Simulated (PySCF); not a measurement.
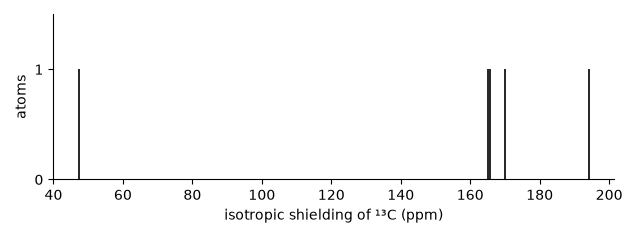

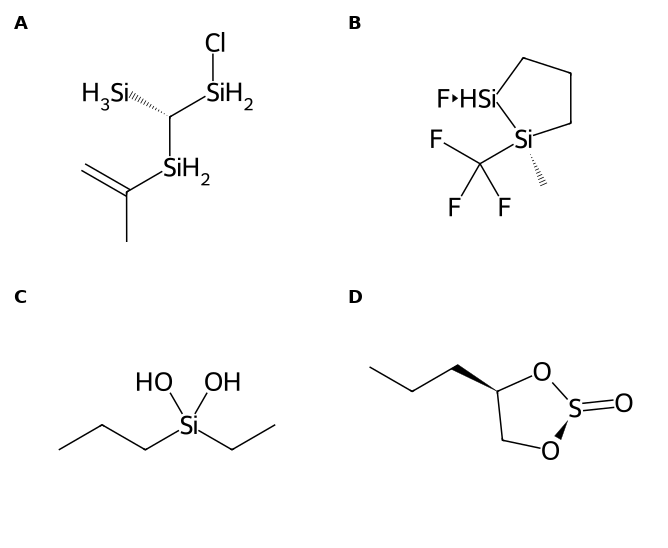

The sticks are computed shieldings of one of the molecules, for one fixed geometry (PBE0-D3(BJ)/def2-SVP) with near-equal lines merged to their mean. Low shielding means a high chemical shift. Method: GIAO PBE0/pcSseg-1 NMR shielding, non-relativistic, IEF-PCM tetrahydrofuran (PySCF 2.14.0).

**Match the spectrum to a structure.**

B, `C[Si@@]1(C(F)(F)F)CCC[Si@@H]1F`. Its 5 C atoms give lines at 47.3, 165.1, 165.7, 169.9, 194.1 ppm.

Timing: 4 timed runs behind this (PBE0/pcSseg-1 NMR shielding; inputs of 19 to 22 atoms) needed 53 to 88 s of wall time each, on one thread (processor not recorded).
